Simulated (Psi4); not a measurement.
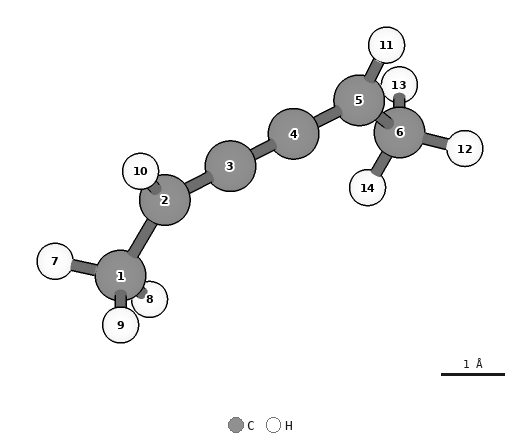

Figure 1. The input geometry (ball-and-stick view, seen at a tilt; atoms are numbered from 1 in the order of the input).

**Single-point calculation of C6H8 (charge +1)**

- system: C6H8, charge +1, multiplicity 2
- method: PBE/6-31G*, UKS (Psi4 1.11)

The geometry is that of the parent species in another charge or spin state. The geometry comes from this level: PBE0-D4/def2-TZVP.

The input (c6h8.py)
```python
import psi4

psi4.set_memory(2200000000)
psi4.set_num_threads(1)
psi4.core.set_output_file('c6h8.out', False)

m = psi4.geometry("""
1 2
C      2.751990     0.646710     0.298930
C      1.919740    -0.574760     0.509220
C      0.624820    -0.643510     0.299360
C     -0.621200    -0.706280     0.096480
C     -1.916160    -0.768100    -0.115310
C     -2.754700     0.369300    -0.597000
H      3.542990     0.454950    -0.433430
H      2.147980     1.482550    -0.053250
H      3.247990     0.942290     1.229210
H      2.432070    -1.468470     0.862190
H     -2.423610    -1.713320     0.071340
H     -3.545420     0.600070     0.124330
H     -3.251290     0.112860    -1.538510
H     -2.155190     1.265720    -0.753570
units angstrom
symmetry c1
no_reorient
no_com
""")

options = {'basis': '6-31G*', 'reference': 'uks', 'puream': True, 'e_convergence': 1e-09, 'd_convergence': 1e-08, 'scf_type': 'pk', 'dft_radial_points': 99, 'dft_spherical_points': 590, 'maxiter': 100}
psi4.set_options(options)

energy_value = psi4.energy("PBE")
print(f'PBE energy: {energy_value:.10f} Eh')
```

Machine: 1 thread of Intel Xeon @ 2.50GHz (Skylake/Cascade Lake), 12 GiB of memory available, shared host.

Command:
```bash
python c6h8.py
```

Log
```
=> Loading Basis Set <=

    Name: 6-31G*
    Role: ORBITAL
    Keyword: BASIS

         ---------------------------------------------------------
                                   SCF
                              UKS Reference
                        1 Threads,   2098 MiB Core
         ---------------------------------------------------------

  ==> Geometry <==

    Molecular point group: c1
    Full point group: C1

    Geometry (in Angstrom), charge = 1, multiplicity = 2:

       Center              X                  Y                   Z               Mass
    ------------   -----------------  -----------------  -----------------  -----------------
         C            2.751990000000     0.646710000000     0.298930000000    12.000000000000
         C            1.919740000000    -0.574760000000     0.509220000000    12.000000000000
         C            0.624820000000    -0.643510000000     0.299360000000    12.000000000000
         C           -0.621200000000    -0.706280000000     0.096480000000    12.000000000000
         C           -1.916160000000    -0.768100000000    -0.115310000000    12.000000000000
         C           -2.754700000000     0.369300000000    -0.597000000000    12.000000000000
         H            3.542990000000     0.454950000000    -0.433430000000     1.007825032230
         H            2.147980000000     1.482550000000    -0.053250000000     1.007825032230
         H            3.247990000000     0.942290000000     1.229210000000     1.007825032230
         H            2.432070000000    -1.468470000000     0.862190000000     1.007825032230
         H           -2.423610000000    -1.713320000000     0.071340000000     1.007825032230
         H           -3.545420000000     0.600070000000     0.124330000000     1.007825032230
         H           -3.251290000000     0.112860000000    -1.538510000000     1.007825032230
         H           -2.155190000000     1.265720000000    -0.753570000000     1.007825032230

  Running in c1 symmetry.

  Rotational constants: A =      0.38006  B =      0.04677  C =      0.04229 [cm^-1]
  Rotational constants: A =  11393.84552  B =   1402.02961  C =   1267.91149 [MHz]
  Nuclear repulsion =  191.198299632381037

  Charge       = 1
  Multiplicity = 2
  Electrons    = 43
  Nalpha       = 22
  Nbeta        = 21

  ==> Algorithm <==

  SCF Algorithm Type is PK.
  DIIS enabled.
  MOM disabled.
  Fractional occupation disabled.
  Guess Type is SAD.
  Energy threshold   = 1.00e-09
  Density threshold  = 1.00e-08
  Integral threshold = 1.00e-12

  ==> Primary Basis <==

  Basis Set: 6-31G*
    Blend: 6-31G*
    Number of shells: 52
    Number of basis functions: 100
    Number of Cartesian functions: 106
    Spherical Harmonics?: true
    Max angular momentum: 2

  ==> DFT Potential <==

   => LibXC <=

    Version 7.1.2

   => Composite Functional: PBE <=

    PBE GGA Exchange-Correlation Functional

    Deriv               =              1
    GGA                 =           TRUE
    Meta                =          FALSE

    Exchange Hybrid     =          FALSE
    MP2 Hybrid          =          FALSE

   => Exchange Functionals <=

    1.0000     XC_GGA_X_PBE

   => Correlation Functionals <=

    1.0000     XC_GGA_C_PBE

   => LibXC Density Thresholds  <==

    XC_GGA_C_PBE:  1.00E-12
    XC_GGA_X_PBE:  1.00E-15

   => Molecular Quadrature <=

    Radial Scheme          =       TREUTLER
    Pruning Scheme         =           NONE
    Nuclear Scheme         =       TREUTLER

    Blocking Scheme        =         OCTREE
    BS radius alpha        =              1
    Pruning alpha          =              1
    Radial Points          =             99
    Spherical Points       =            590
    Total Points           =         764214
    Total Blocks           =           5387
    Max Points             =            256
    Max Functions          =             96
    Weights Tolerance      =       1.00E-15

  ==> Integral Setup <==

  Using in-core PK algorithm.
   Calculation information:
      Number of atoms:                  14
      Number of AO shells:              52
      Number of primitives:            122
      Number of atomic orbitals:       106
      Number of basis functions:       100

      Integral cutoff                 1.00e-12
      Number of threads:                 1

  Performing in-core PK
  Using 25507550 doubles for integral storage.
  We computed 734398 shell quartets total.
  Whereas there are 950131 unique shell quartets.

  ==> DiskJK: Disk-Based J/K Matrices <==

    J tasked:                  Yes
    K tasked:                   No
    wK tasked:                  No
    Memory [MiB]:              762
    Schwarz Cutoff:          1E-12

  Cached 50.0% of DFT collocation blocks in 0.775 [GiB].

  Minimum eigenvalue in the overlap matrix is 1.8395089425E-04.
  Reciprocal condition number of the overlap matrix is 3.7281427391E-05.
    Using symmetric orthogonalization.

  ==> Pre-Iterations <==

  SCF Guess: Superposition of Atomic Densities via on-the-fly atomic UHF (no occupation information).

   -------------------------
    Irrep   Nso     Nmo
   -------------------------
     A        100     100
   -------------------------
    Total     100     100
   -------------------------

  ==> Iterations <==

                        Total Energy        Delta E     RMS |[F,P]|

   @UKS iter SAD:  -232.36174758906847   -2.32362e+02   0.00000e+00
   @UKS iter   1:  -232.36970941458085   -7.96183e-03   8.23693e-03 DIIS/ADIIS
   @UKS iter   2:  -232.22829473782124    1.41415e-01   9.41643e-03 DIIS/ADIIS
   @UKS iter   3:  -232.74173858988661   -5.13444e-01   9.34284e-04 DIIS/ADIIS
   @UKS iter   4:  -232.74516805266023   -3.42946e-03   3.99207e-04 DIIS/ADIIS
   @UKS iter   5:  -232.74611419969051   -9.46147e-04   1.69382e-04 DIIS/ADIIS
   @UKS iter   6:  -232.74628137933425   -1.67180e-04   6.29580e-05 DIIS
   @UKS iter   7:  -232.74630215227830   -2.07729e-05   1.06015e-05 DIIS
   @UKS iter   8:  -232.74630259287272   -4.40594e-07   8.35332e-06 DIIS
   @UKS iter   9:  -232.74630268247233   -8.95996e-08   7.72151e-06 DIIS
   @UKS iter  10:  -232.74630306755921   -3.85087e-07   5.71219e-07 DIIS
   @UKS iter  11:  -232.74630307007743   -2.51822e-09   1.09089e-07 DIIS
   @UKS iter  12:  -232.74630307016020   -8.27640e-11   1.59409e-08 DIIS
   @UKS iter  13:  -232.74630307016139   -1.19371e-12   8.89271e-09 DIIS
  Energy and wave function converged.

  ==> Post-Iterations <==

   Electrons on quadrature grid:
      Nalpha   =   22.0000007909 ; deviation = 7.909e-07
      Nbeta    =   21.0000008837 ; deviation = 8.837e-07
      Ntotal   =   43.0000016746 ; deviation = 1.675e-06

   @Spin Contamination Metric:   5.290189766E-03
   @S^2 Expected:                7.500000000E-01
   @S^2 Observed:                7.552901898E-01
   @S   Expected:                5.000000000E-01
   @S   Observed:                5.000000000E-01

    Orbital Energies [Eh]
    ---------------------

    Alpha Occupied:

       1A    -10.151515     2A    -10.151503     3A    -10.128817
       4A    -10.127800     5A    -10.070985     6A    -10.070980
       7A     -0.963262     8A     -0.933560     9A     -0.854445
      10A     -0.803036    11A     -0.761425    12A     -0.654303
      13A     -0.641673    14A     -0.581004    15A     -0.573063
      16A     -0.572172    17A     -0.560406    18A     -0.514910
      19A     -0.514409    20A     -0.506890    21A     -0.428997
      22A     -0.427286

    Alpha Virtual:

      23A     -0.295011    24A     -0.209886    25A     -0.102526
      26A     -0.065987    27A     -0.061026    28A     -0.051213
      29A     -0.043424    30A     -0.037391    31A     -0.028276
      32A     -0.018499    33A     -0.017150    34A      0.037193
      35A      0.060440    36A      0.083581    37A      0.170302
      38A      0.189566    39A      0.206659    40A      0.265444
      41A      0.299807    42A      0.313615    43A      0.334471
      44A      0.347744    45A      0.396053    46A      0.397407
      47A      0.409200    48A      0.428737    49A      0.444942
      50A      0.507712    51A      0.519958    52A      0.522002
      53A      0.541805    54A      0.577414    55A      0.640998
      56A      0.646509    57A      0.652081    58A      0.678610
      59A      0.693763    60A      0.693927    61A      0.727696
      62A      0.730863    63A      0.734252    64A      0.819277
      65A      0.871341    66A      0.960884    67A      0.961699
      68A      0.998994    69A      1.087378    70A      1.099622
      71A      1.159979    72A      1.186217    73A      1.278186
      74A      1.329016    75A      1.347381    76A      1.361695
      77A      1.407220    78A      1.546372    79A      1.548212
      80A      1.605348    81A      1.624987    82A      1.669589
      83A      1.694740    84A      1.745790    85A      1.808295
      86A      1.837725    87A      1.906178    88A      1.933967
      89A      1.984859    90A      2.024489    91A      2.051318
      92A      2.056859    93A      2.155716    94A      2.186248
      95A      2.267870    96A      2.415574    97A      2.659653
      98A      2.673624    99A      2.874029   100A      3.327356

    Beta Occupied:

       1A    -10.145992     2A    -10.145980     3A    -10.127733
       4A    -10.126715     5A    -10.070920     6A    -10.070916
       7A     -0.952788     8A     -0.920896     9A     -0.851880
      10A     -0.797315    11A     -0.755302    12A     -0.649209
      13A     -0.637508    14A     -0.576795    15A     -0.568613
      16A     -0.558648    17A     -0.550365    18A     -0.513507
      19A     -0.512869    20A     -0.495071    21A     -0.428000

    Beta Virtual:

      22A     -0.395593    23A     -0.265073    24A     -0.207497
      25A     -0.082479    26A     -0.062597    27A     -0.054904
      28A     -0.049950    29A     -0.041042    30A     -0.033285
      31A     -0.023454    32A     -0.014400    33A     -0.012141
      34A      0.041557    35A      0.065491    36A      0.088182
      37A      0.175850    38A      0.193013    39A      0.210822
      40A      0.279284    41A      0.301909    42A      0.331925
      43A      0.340255    44A      0.353434    45A      0.400095
      46A      0.409516    47A      0.413184    48A      0.446744
      49A      0.447207    50A      0.510473    51A      0.526465
      52A      0.529138    53A      0.552568    54A      0.581246
      55A      0.645886    56A      0.650441    57A      0.657810
      58A      0.684746    59A      0.695536    60A      0.695776
      61A      0.732944    62A      0.734526    63A      0.743384
      64A      0.829553    65A      0.879694    66A      0.965065
      67A      0.972186    68A      1.015011    69A      1.091413
      70A      1.104045    71A      1.173607    72A      1.200498
      73A      1.284375    74A      1.337535    75A      1.349403
      76A      1.366120    77A      1.430255    78A      1.549610
      79A      1.559591    80A      1.615651    81A      1.628684
      82A      1.674161    83A      1.710314    84A      1.754450
      85A      1.820087    86A      1.849965    87A      1.925344
      88A      1.938405    89A      2.000133    90A      2.039993
      91A      2.059385    92A      2.070263    93A      2.163362
      94A      2.201331    95A      2.272865    96A      2.420418
      97A      2.664849    98A      2.692434    99A      2.877135
     100A      3.331833

    Final Occupation by Irrep:
              A
    DOCC [    21 ]
    SOCC [     1 ]
    NA   [    22 ]
    NB   [    21 ]

  @UKS Final Energy:  -232.74630307016139

   => Energetics <=

    Nuclear Repulsion Energy =            191.1982996323810369
    One-Electron Energy =                -681.4835487277192669
    Two-Electron Energy =                 292.4074210939011209
    DFT Exchange-Correlation Energy =     -34.8684750687242513
    Empirical Dispersion Energy =           0.0000000000000000
    VV10 Nonlocal Energy =                  0.0000000000000000
    Total Energy =                       -232.7463030701613889

  UHF NO Occupations:
  HONO-2 :   20  A 1.9998385
  HONO-1 :   21  A 1.9979021
  HONO-0 :   22  A 1.0000000
  LUNO+0 :   23  A 0.0020979
  LUNO+1 :   24  A 0.0001615
  LUNO+2 :   25  A 0.0001608
  LUNO+3 :   26  A 0.0000844

Computation Completed

Properties will be evaluated at   0.000000,   0.000000,   0.000000 [a0]

Properties computed using the SCF density matrix

 Multipole Moments:

 ------------------------------------------------------------------------------------
     Multipole            Electronic (a.u.)      Nuclear  (a.u.)        Total (a.u.)
 ------------------------------------------------------------------------------------

 L = 1.  Multiply by 2.5417464519 to convert [e a0] to [Debye]
 Dipole X            :         -0.0411951            0.0424432            0.0012482
 Dipole Y            :         15.3686457          -15.8419332           -0.4732874
 Dipole Z            :         -4.5067500            4.6456838            0.1389338
 Magnitude           :                                                    0.4932597

 ------------------------------------------------------------------------------------

	total time  =        129 seconds =       2.15 minutes
```

Standard output
```
PBE energy: -232.7463030702 Eh
```

Summary

- outcome: converged
- total energy: −232.746303 hartree
- basis functions: 100
- ⟨S²⟩: 0.755
- wall time: 2.2 min
- peak memory: 1.3 GiB
